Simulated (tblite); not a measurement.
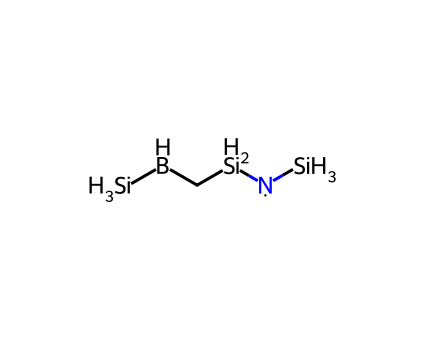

Simulated data, not a measurement (program: tblite).

Skeletal drawing of a molecule. The species is neutral and a spin doublet.

> Write the SMILES.

[SiH3]BC[SiH2][N][SiH3]

> What is the molecular formula?

CH11BNSi3.

> An optimisation with GFN2-xTB gave a structure of which point group?

C1. Other conformers may differ.

The GFN2-xTB harmonic vibrations run behind this (17 atoms in its input) took 0.64 s on one thread of Arm Neoverse V2, with a peak memory of 0.18 GiB. The host was shared with other jobs, which can slow a run.
